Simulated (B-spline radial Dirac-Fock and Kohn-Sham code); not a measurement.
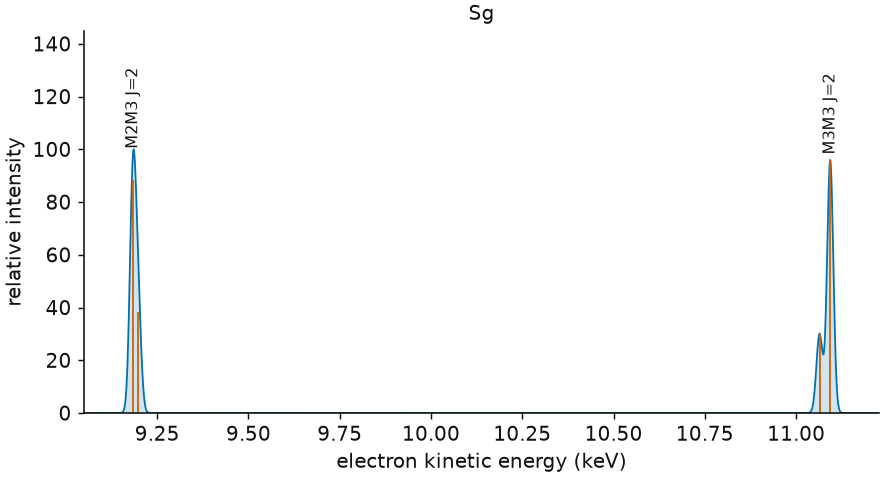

The Auger multiplet of an L3 hole with both final holes in M23, lines labelled by the leading pair of holes and J, broadened by 20 eV full width. Kinetic energies count from the vacuum level; very weak lines are left out. Lines are named by their largest jj component, which in light atoms can differ from the customary names. The figure is for the seaborgium atom in the configuration [Rn] 5f14 6d3 7s2 7p1, which is not the ground configuration. Level of theory: Dirac–Fock ΔSCF energies in intermediate coupling of the two holes, Coulomb rates, valence shells as spectators; calculated with a B-spline radial code.

Q: Which line is strongest?

A: L3-M3M3 J=2 at 11.09 keV, 38 % of the multiplet.

Q: How wide is the L3 level from this decay?

A: 0.617 eV from this multiplet.

Q: Which of the lines shown has the highest kinetic energy, and why?

A: L3-M3M3 J=2 at 11.09 keV: its two-hole final state is the least tightly bound of those shown, so the most energy is left to the electron.
